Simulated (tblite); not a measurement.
# Run report: C$_{6}$H$_{10}$FPSi, geometry relaxation (part 1 of 4)

- system: C$_{6}$H$_{10}$FPSi
- method: GFN2-xTB geometry optimisation, gas phase (tblite 0.8.0)

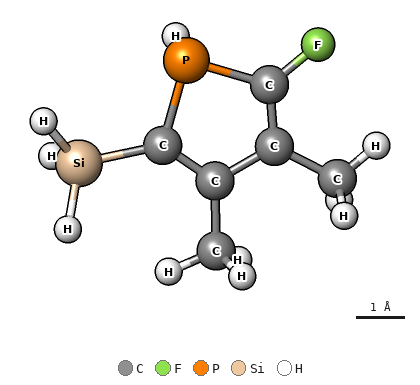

*The starting structure (ball-and-stick view, seen at a tilt).*

**Input file**
```
{"job": {"kind": "relax", "xc": "GFN2-xTB", "basis": "xTB"}, "charge": 0, "multiplicity": 1}
C      2.291900    -1.161200     0.234000
C      1.278000    -0.044700     0.274400
C      1.611300     1.217100     0.574600
F      2.853700     1.636200     0.826300
P      0.142300     2.333300     0.561400
C     -0.916400     0.831900     0.083200
Si    -2.687700     1.118900    -0.171900
C     -0.135800    -0.270100     0.011700
C     -0.600400    -1.664600    -0.334400
H      2.313100    -1.607700    -0.759000
H      2.031000    -1.939900     0.960100
H      3.289900    -0.808600     0.470400
H      0.311200     2.874900    -0.733200
H     -2.950200     1.450500    -1.593200
H     -3.471300    -0.094900     0.169700
H     -3.198400     2.229000     0.688700
H     -1.677500    -1.710900    -0.533900
H     -0.400200    -2.356100     0.490200
H     -0.094400    -2.024100    -1.226300
```

The first line tells a small driver script what to run in tblite; the rest is the geometry in Å.

Launched with:
```bash
OMP_NUM_THREADS=1 python <driver script> task.json out
```

**Log**
```
step      E/eV     max force
  0    -731.59117    2.463
  1    -731.72180    0.862
  2    -731.74747    0.524
  3    -731.76039    0.325
  4    -731.77701    0.321
  5    -731.78454    0.219
  6    -731.78797    0.121
  7    -731.79034    0.114
  8    -731.79256    0.127
  9    -731.79435    0.151
 10    -731.79560    0.081
 11    -731.79643    0.065
 12    -731.79716    0.069
 13    -731.79784    0.071
 14    -731.79838    0.054
 15    -731.79879    0.049
 16    -731.79921    0.061
 17    -731.79968    0.055
 18    -731.80010    0.051
 19    -731.80041    0.035
 20    -731.80066    0.035
 21    -731.80091    0.046
 22    -731.80116    0.038
 23    -731.80135    0.031
 24    -731.80149    0.026
 25    -731.80163    0.028
 26    -731.80181    0.036
 27    -731.80199    0.033
 28    -731.80213    0.027
 29    -731.80227    0.031
 30    -731.80241    0.030
 31    -731.80255    0.027
 32    -731.80266    0.019
 33    -731.80274    0.024
 34    -731.80283    0.030
 35    -731.80294    0.028
 36    -731.80305    0.023
 37    -731.80314    0.020
 38    -731.80322    0.025
 39    -731.80332    0.027
 40    -731.80344    0.027
 41    -731.80359    0.031
 42    -731.80376    0.039
 43    -731.80395    0.041
 44    -731.80415    0.031
 45    -731.80431    0.030
 46    -731.80446    0.035
 47    -731.80466    0.046
 48    -731.80501    0.061
 49    -731.80557    0.068
 50    -731.80628    0.068
 51    -731.80701    0.065
 52    -731.80774    0.069
 53    -731.80855    0.076
 54    -731.80914    0.084
 55    -731.80986    0.064
 56    -731.81038    0.049
 57    -731.81087    0.042
 58    -731.81127    0.060
 59    -731.81238    0.083
 60    -731.81357    0.091
 61    -731.81430    0.111
 62    -731.81488    0.069
 63    -731.81547    0.047
 64    -731.81589    0.044
 65    -731.81667    0.062
 66    -731.81739    0.056
 67    -731.81821    0.048
 68    -731.81884    0.047
 69    -731.81931    0.047
 70    -731.81968    0.066
 71    -731.82006    0.042
 72    -731.82045    0.026
 73    -731.82056    0.023
 74    -731.82068    0.020
 75    -731.82078    0.019
 76    -731.82087    0.018
 77    -731.82095    0.020
 78    -731.82101    0.018
 79    -731.82107    0.017
 80    -731.82113    0.017
 81    -731.82120    0.017
 82    -731.82125    0.015
 83    -731.82129    0.013
 84    -731.82131    0.013
 85    -731.82134    0.014
 86    -731.82138    0.013
 87    -731.82142    0.015
 88    -731.82146    0.017
 89    -731.82151    0.019
 90    -731.82157    0.021
 91    -731.82163    0.019
 92    -731.82168    0.016
 93    -731.82173    0.017
 94    -731.82177    0.017
 95    -731.82181    0.015
 96    -731.82185    0.016
 97    -731.82190    0.020
 98    -731.82194    0.017
 99    -731.82198    0.016
100    -731.82201    0.013
101    -731.82205    0.014
102    -731.82209    0.016
103    -731.82212    0.011
104    -731.82214    0.008
```

**Trajectory as extended XYZ (Å, eV, eV/Å), 43 of the 105 frames kept, from step=0 to step=104**
```
19
Properties=species:S:1:pos:R:3:forces:R:3 step=0 energy=-731.59117
C     2.2919   -1.1612    0.2340   -0.3570  -0.0930   0.1190
C     1.2780   -0.0447    0.2744    0.6190  -0.9760   0.1040
C     1.6113    1.2171    0.5746   -0.9790   0.5780  -0.5300
F     2.8537    1.6362    0.8263    0.1460   0.1160   0.1010
P     0.1423    2.3333    0.5614   -0.2430  -0.8220   0.0970
C    -0.9164    0.8319    0.0832    2.3170   0.7810   0.3000
Si   -2.6877    1.1189   -0.1719   -2.1140   0.2310  -0.1420
C    -0.1358   -0.2701    0.0117   -0.0910  -0.2440  -0.0860
C    -0.6004   -1.6646   -0.3344   -0.3730   0.2370   0.2180
H     2.3131   -1.6077   -0.7590   -0.0280  -0.0390   0.0160
H     2.0310   -1.9399    0.9601   -0.0040   0.1270  -0.1780
H     3.2899   -0.8086    0.4704    0.0070   0.1750   0.0140
H     0.3112    2.8749   -0.7332    0.0310  -0.3020   0.1310
H    -2.9502    1.4505   -1.5932    0.0790  -0.0350   0.2220
H    -3.4713   -0.0949    0.1697    0.1700   0.2070  -0.0700
H    -3.1984    2.2290    0.6887    0.2830  -0.3460  -0.2880
H    -1.6775   -1.7109   -0.5339    0.2620   0.2530   0.0850
H    -0.4002   -2.3561    0.4902    0.1250   0.1470  -0.1360
H    -0.0944   -2.0241   -1.2263    0.1500   0.0060   0.0220
19
Properties=species:S:1:pos:R:3:forces:R:3 step=2 energy=-731.74747
C     2.2889   -1.1653    0.2362    0.1190  -0.0550  -0.0030
C     1.2902   -0.0601    0.2793   -0.0290  -0.2530   0.0520
C     1.5901    1.2234    0.5569    0.1290   0.0570  -0.3090
F     2.8517    1.6390    0.8283   -0.3700   0.0250  -0.0300
P     0.1363    2.3119    0.5645   -0.0060  -0.1250   0.0980
C    -0.8751    0.8599    0.0873    0.0530  -0.1450  -0.2170
Si   -2.7289    1.1229   -0.1741    0.1320  -0.0490  -0.0040
C    -0.1291   -0.2796    0.0108   -0.0440   0.5130   0.0960
C    -0.6078   -1.6587   -0.3307    0.0600   0.0630  -0.0060
H     2.3121   -1.6091   -0.7583   -0.0230  -0.0520   0.0080
H     2.0302   -1.9382    0.9562   -0.0380  -0.0790   0.0000
H     3.2878   -0.8039    0.4705   -0.0390   0.0840   0.0050
H     0.3117    2.8647   -0.7276   -0.0110  -0.2640   0.2160
H    -2.9486    1.4498   -1.5881   -0.0140   0.0060   0.0160
H    -3.4679   -0.0911    0.1682   -0.0220  -0.0600   0.0080
H    -3.1910    2.2205    0.6814    0.0750  -0.0390  -0.0530
H    -1.6729   -1.7026   -0.5317   -0.0670   0.2260   0.0340
H    -0.3963   -2.3515    0.4865    0.0760   0.0830  -0.0400
H    -0.0912   -2.0227   -1.2232    0.0210   0.0620   0.1290
19
Properties=species:S:1:pos:R:3:forces:R:3 step=5 energy=-731.78454
C     2.2953   -1.1746    0.2375   -0.0650  -0.0200   0.0150
C     1.2924   -0.0754    0.2865   -0.0610   0.1030  -0.0800
C     1.5877    1.2190    0.5179   -0.0350  -0.0710   0.0170
F     2.8229    1.6474    0.8270    0.1170   0.1300  -0.0160
P     0.1353    2.2955    0.5779    0.0110   0.0460   0.0830
C    -0.8713    0.8685    0.0671   -0.0890  -0.0790  -0.0190
Si   -2.7256    1.1163   -0.1766    0.0800  -0.0760  -0.0470
C    -0.1248   -0.2635    0.0149   -0.0580  -0.2010  -0.0650
C    -0.6070   -1.6420   -0.3272   -0.0310   0.0330   0.0120
H     2.3105   -1.6162   -0.7578    0.0360  -0.0520   0.0030
H     2.0278   -1.9472    0.9549    0.0550  -0.0820   0.0140
H     3.2855   -0.7935    0.4716    0.0080  -0.0120   0.0120
H     0.3101    2.8344   -0.7039   -0.0270  -0.0320   0.0280
H    -2.9500    1.4503   -1.5856   -0.0310   0.0020  -0.0380
H    -3.4687   -0.0962    0.1687    0.0070  -0.0340   0.0050
H    -3.1804    2.2149    0.6745    0.0450   0.0130   0.0070
H    -1.6753   -1.6746   -0.5265    0.0350   0.1490   0.0400
H    -0.3873   -2.3396    0.4826   -0.0020   0.0970   0.0390
H    -0.0868   -2.0144   -1.2108    0.0060   0.0870  -0.0080
19
Properties=species:S:1:pos:R:3:forces:R:3 step=7 energy=-731.79034
C     2.2936   -1.1772    0.2384   -0.0150  -0.0110  -0.0060
C     1.2899   -0.0766    0.2833    0.0290   0.0250  -0.0490
C     1.5874    1.2171    0.5112    0.0050   0.0170   0.1030
F     2.8209    1.6558    0.8250    0.0350   0.0440  -0.0550
P     0.1351    2.2933    0.5851   -0.0440  -0.0590   0.0070
C    -0.8737    0.8651    0.0619    0.0820  -0.0170   0.0770
Si   -2.7213    1.1111   -0.1797   -0.0870   0.0000  -0.0280
C    -0.1269   -0.2668    0.0129    0.0260   0.0400  -0.0190
C    -0.6082   -1.6377   -0.3263   -0.0160  -0.0630  -0.0240
H     2.3121   -1.6207   -0.7572    0.0340  -0.0330   0.0280
H     2.0303   -1.9537    0.9553    0.0460  -0.0250  -0.0050
H     3.2846   -0.7921    0.4724   -0.0520  -0.0430   0.0020
H     0.3081    2.8259   -0.6968   -0.0310   0.0220  -0.0040
H    -2.9522    1.4504   -1.5872   -0.0260  -0.0110  -0.0290
H    -3.4685   -0.0994    0.1690    0.0170  -0.0190  -0.0040
H    -3.1752    2.2138    0.6729    0.0610  -0.0380  -0.0260
H    -1.6747   -1.6599   -0.5232   -0.0300   0.0810   0.0160
H    -0.3854   -2.3316    0.4841   -0.0230   0.0450   0.0570
H    -0.0857   -2.0077   -1.2086   -0.0100   0.0440  -0.0420
19
Properties=species:S:1:pos:R:3:forces:R:3 step=10 energy=-731.79560
C     2.2906   -1.1811    0.2383    0.0430  -0.0170  -0.0150
C     1.2923   -0.0751    0.2760    0.0510  -0.0210   0.0520
C     1.5884    1.2172    0.5182    0.0030   0.0020   0.0230
F     2.8230    1.6678    0.8162   -0.0280  -0.0160  -0.0410
P     0.1307    2.2872    0.5921   -0.0080   0.0130  -0.0030
C    -0.8733    0.8608    0.0661   -0.0350   0.0180   0.0260
Si   -2.7235    1.1057   -0.1859    0.0120  -0.0100  -0.0110
C    -0.1243   -0.2675    0.0088    0.0470   0.0640   0.0180
C    -0.6102   -1.6369   -0.3275    0.0150   0.0680   0.0040
H     2.3177   -1.6291   -0.7542    0.0080  -0.0290  -0.0130
H     2.0373   -1.9615    0.9552   -0.0230   0.0270  -0.0020
H     3.2792   -0.7959    0.4738    0.0270  -0.0100   0.0110
H     0.3021    2.8216   -0.6907   -0.0270   0.0190   0.0200
H    -2.9574    1.4487   -1.5925   -0.0160  -0.0260  -0.0150
H    -3.4666   -0.1051    0.1688    0.0020  -0.0190  -0.0110
H    -3.1635    2.2092    0.6690    0.0270  -0.0090  -0.0080
H    -1.6781   -1.6386   -0.5188   -0.0090  -0.0110  -0.0040
H    -0.3875   -2.3202    0.4920   -0.0410  -0.0060  -0.0160
H    -0.0868   -1.9981   -1.2124   -0.0500  -0.0380  -0.0150
19
Properties=species:S:1:pos:R:3:forces:R:3 step=12 energy=-731.79716
C     2.2927   -1.1835    0.2372    0.0190   0.0060   0.0020
C     1.2967   -0.0754    0.2772   -0.0210   0.0010   0.0250
C     1.5884    1.2172    0.5223   -0.0100  -0.0030  -0.0210
F     2.8224    1.6706    0.8105    0.0230   0.0130  -0.0090
P     0.1285    2.2860    0.5941    0.0170   0.0490   0.0370
C    -0.8743    0.8610    0.0697   -0.0060   0.0060  -0.0060
Si   -2.7243    1.1033   -0.1886    0.0350  -0.0290  -0.0080
C    -0.1202   -0.2636    0.0087   -0.0190  -0.0470   0.0110
C    -0.6102   -1.6325   -0.3278   -0.0090   0.0350   0.0020
H     2.3202   -1.6338   -0.7540    0.0040  -0.0140  -0.0170
H     2.0380   -1.9620    0.9550   -0.0280   0.0120   0.0080
H     3.2794   -0.7981    0.4749    0.0680  -0.0080   0.0070
H     0.2982    2.8220   -0.6876   -0.0170   0.0170   0.0120
H    -2.9602    1.4462   -1.5952   -0.0090  -0.0290  -0.0090
H    -3.4657   -0.1082    0.1679    0.0000  -0.0120  -0.0130
H    -3.1578    2.2070    0.6671    0.0070   0.0100   0.0040
H    -1.6796   -1.6326   -0.5176    0.0320   0.0010   0.0010
H    -0.3913   -2.3169    0.4933   -0.0320   0.0140  -0.0470
H    -0.0908   -1.9976   -1.2147   -0.0520  -0.0220   0.0210
19
Properties=species:S:1:pos:R:3:forces:R:3 step=15 energy=-731.79879
C     2.2971   -1.1849    0.2365   -0.0100   0.0230   0.0160
C     1.2994   -0.0758    0.2806   -0.0040   0.0110  -0.0230
C     1.5883    1.2178    0.5241    0.0190   0.0180  -0.0250
F     2.8236    1.6749    0.8032    0.0100   0.0060   0.0030
P     0.1281    2.2886    0.6005    0.0210  -0.0110   0.0140
C    -0.8735    0.8619    0.0733    0.0370   0.0080  -0.0030
Si   -2.7223    1.0983   -0.1922    0.0050   0.0030   0.0100
C    -0.1179   -0.2618    0.0105   -0.0100  -0.0100   0.0110
C    -0.6118   -1.6262   -0.3285   -0.0280  -0.0390  -0.0070
H     2.3233   -1.6395   -0.7545    0.0000   0.0320   0.0280
H     2.0358   -1.9610    0.9554   -0.0010   0.0110   0.0000
H     3.2864   -0.8021    0.4764    0.0030  -0.0240  -0.0130
H     0.2919    2.8244   -0.6824   -0.0070   0.0160   0.0190
H    -2.9642    1.4395   -1.5990    0.0040  -0.0330   0.0060
H    -3.4647   -0.1130    0.1652    0.0050  -0.0020  -0.0110
H    -3.1504    2.2049    0.6648    0.0000  -0.0090  -0.0130
H    -1.6796   -1.6250   -0.5166   -0.0400   0.0240  -0.0090
H    -0.3987   -2.3124    0.4903   -0.0020  -0.0210   0.0080
H    -0.1007   -1.9995   -1.2153   -0.0010  -0.0020  -0.0100
19
Properties=species:S:1:pos:R:3:forces:R:3 step=17 energy=-731.79968
C     2.2987   -1.1835    0.2377   -0.0050   0.0000   0.0070
C     1.3001   -0.0746    0.2805    0.0340   0.0060  -0.0110
C     1.5898    1.2195    0.5224    0.0240   0.0060  -0.0180
F     2.8258    1.6781    0.7995   -0.0090  -0.0130  -0.0030
P     0.1303    2.2899    0.6058    0.0070  -0.0370  -0.0220
C    -0.8703    0.8630    0.0747   -0.0080  -0.0040   0.0050
Si   -2.7198    1.0954   -0.1933    0.0040   0.0100   0.0110
C    -0.1179   -0.2630    0.0125    0.0330   0.0390  -0.0060
C    -0.6154   -1.6257   -0.3293   -0.0080  -0.0040   0.0060
H     2.3250   -1.6397   -0.7525   -0.0090   0.0320   0.0170
H     2.0342   -1.9593    0.9558    0.0070   0.0130   0.0050
H     3.2913   -0.8065    0.4761   -0.0360  -0.0060  -0.0050
H     0.2877    2.8276   -0.6776   -0.0050   0.0190   0.0290
H    -2.9660    1.4323   -1.6006    0.0130  -0.0300   0.0090
H    -3.4637   -0.1159    0.1625    0.0100   0.0040  -0.0050
H    -3.1465    2.2033    0.6626   -0.0060  -0.0090  -0.0130
H    -1.6829   -1.6187   -0.5169   -0.0530   0.0130  -0.0080
H    -0.4034   -2.3119    0.4888   -0.0070  -0.0420   0.0250
H    -0.1068   -2.0010   -1.2162    0.0110   0.0030  -0.0220
19
Properties=species:S:1:pos:R:3:forces:R:3 step=20 energy=-731.80066
C     2.2998   -1.1822    0.2397   -0.0010  -0.0160  -0.0060
C     1.3035   -0.0728    0.2792   -0.0020  -0.0050  -0.0010
C     1.5936    1.2218    0.5180    0.0030  -0.0070  -0.0130
F     2.8287    1.6804    0.7953    0.0170  -0.0060   0.0000
P     0.1332    2.2880    0.6099   -0.0100  -0.0060  -0.0010
C    -0.8674    0.8634    0.0768   -0.0080  -0.0170   0.0000
Si   -2.7165    1.0927   -0.1935    0.0010  -0.0050   0.0010
C    -0.1151   -0.2626    0.0133    0.0060  -0.0150  -0.0190
C    -0.6201   -1.6250   -0.3295    0.0100   0.0160   0.0070
H     2.3256   -1.6369   -0.7496   -0.0140  -0.0050  -0.0260
H     2.0327   -1.9564    0.9576   -0.0010  -0.0060   0.0180
H     3.2939   -0.8112    0.4758   -0.0090   0.0280   0.0180
H     0.2825    2.8339   -0.6695    0.0000   0.0280   0.0070
H    -2.9664    1.4208   -1.6016    0.0190  -0.0170  -0.0040
H    -3.4613   -0.1186    0.1593    0.0080   0.0000   0.0110
H    -3.1433    2.2012    0.6590   -0.0160   0.0100   0.0010
H    -1.6898   -1.6104   -0.5176    0.0330   0.0030   0.0120
H    -0.4101   -2.3150    0.4883   -0.0250   0.0020  -0.0180
H    -0.1133   -2.0018   -1.2184   -0.0110   0.0180   0.0150
```
